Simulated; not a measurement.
**Ge3PS4: one candidate structure**

Aim: relax Ge3PS4 from this start, Tl3VS4 type (I-43m, No. 217), and see where it ends.

Method: DFT PBE, scalar-relativistic, plane waves, PAW.

**1. The structure to begin with**

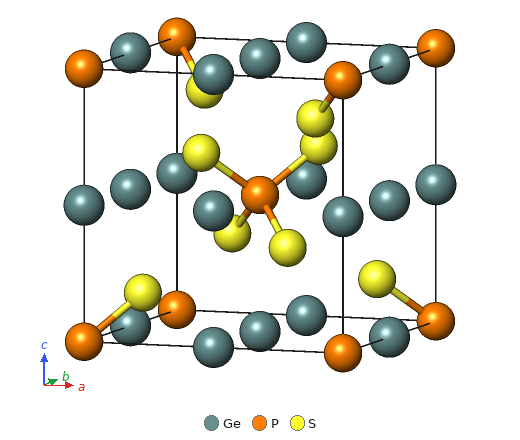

The starting structure, seen slightly off an axis (germanium teal, phosphorus orange, sulfur yellow). Atoms on the faces are drawn again on the opposite ones. The cell drawn here is the conventional one.

As a file:

```
CELL_PARAMETERS angstrom
-3.56566 3.56566 3.56566
3.56566 -3.56566 3.56566
3.56566 3.56566 -3.56566
ATOMIC_POSITIONS crystal
Ge 0.00000 0.50000 0.50000
Ge 0.50000 0.00000 0.50000
Ge 0.50000 0.50000 0.00000
P 0.00000 0.00000 0.00000
S 0.33400 0.33400 0.33400
S 0.66600 0.00000 0.00000
S 0.00000 0.00000 0.66600
S 0.00000 0.66600 0.00000
```

**2. Probe: one point at the start**

File input.yaml:

```yaml
crystal:
  lattice:
    - [-3.5656621343, 3.5656621343, 3.5656621343]
    - [3.5656621343, -3.5656621343, 3.5656621343]
    - [3.5656621343, 3.5656621343, -3.5656621343]
  atoms:
    - { symbol: Ge, position: [0.0, 0.5, 0.5] }
    - { symbol: Ge, position: [0.5, 0.0, 0.5] }
    - { symbol: Ge, position: [0.5, 0.5, 0.0] }
    - { symbol: P, position: [0.0, 0.0, 0.0] }
    - { symbol: S, position: [0.334, 0.334, 0.334] }
    - { symbol: S, position: [0.666, 0.0, 0.0] }
    - { symbol: S, position: [0.0, 0.0, 0.666] }
    - { symbol: S, position: [0.0, 0.666, 0.0] }
basis:
  ecutwfc: 420
kpoints:
  mp_grid: { grid: [4, 4, 4] }
hamiltonian:
  xc: pbe
scf:
  occupations: { method: gaussian, width: 0.1 }
  lower_state_search: "off"
output:
  forces: true
  stress: true
  eigenvalues: true
```

On the command line:

```bash
$ dft run input.yaml --threads 1 --pin off --max-ram 2560MiB --backend cpu --events-out ev --progress --plain --runs-dir out
```

Log, shortened:

```text
Warning: RAYON_NUM_THREADS=1 ignored (pool sized by the plan → 1); use --threads N
[...]
Pseudopotentials: kind: paw
Pseudopotential: Ge, paw, valence charge 14, recommended cutoff 420 eV (normal), Ge.paw
Pseudopotential: P, paw, valence charge 5, recommended cutoff 420 eV (normal), P.paw
Pseudopotential: S, paw, valence charge 6, recommended cutoff 420 eV (normal), S.paw
Functional definition: PBE
[...]
Crystal: 8 atoms, lattice volume = 181.335 Å³
Basis set: ecut = 420 eV, 3559 PW (Γ), exchange–correlation on 90×90×90 points (8 copies of the dense FFT grid, shifted against one another)
Bands: 44, of which v1, the nominal top of the filled ones, is band 36 counted from 1 (35 counted from 0)
Symmetry: 24 space group operations
[...]
Entropy (-TS):   -0.023860 eV (-2.982 meV/atom)
Fermi energy:    6.992321 eV
[...]
--- Forces (eV/Å), atoms counted from 1 ---
  atom   1  Ge     0.00000000    -0.00000000     0.00000000
  atom   2  Ge     0.00000000    -0.00000000    -0.00000000
  atom   3  Ge     0.00000000    -0.00000000    -0.00000000
  atom   4  P     -0.00000000     0.00000000     0.00000000
  atom   5  S      0.13104429     0.13104429     0.13104429
  atom   6  S      0.13104429    -0.13104429    -0.13104429
  atom   7  S     -0.13104429    -0.13104429     0.13104429
  atom   8  S     -0.13104429     0.13104429    -0.13104429
[...]
--- Stress (GPa, compression-positive) ---
       -2.185530       0.000000      -0.000000
        0.000000      -2.185530       0.000000
       -0.000000       0.000000      -2.185530
  P = ⅓ Tr σ = -2.1855 GPa (-21.855 kbar)
--- Band table (eV; the first three rows and the last of 8) ---
[...]
```

It took 4.5 s on 1 thread of Intel Xeon Platinum 8488C (Sapphire Rapids), shared host; peak memory 0.41 GiB.

Read-out: pressure -2.2 GPa, largest force 0.23 eV/Å, gap on this mesh none (metal). The gap decides the next run's mesh: 8×8×8 points.

(Continued in part 2 of 3.)
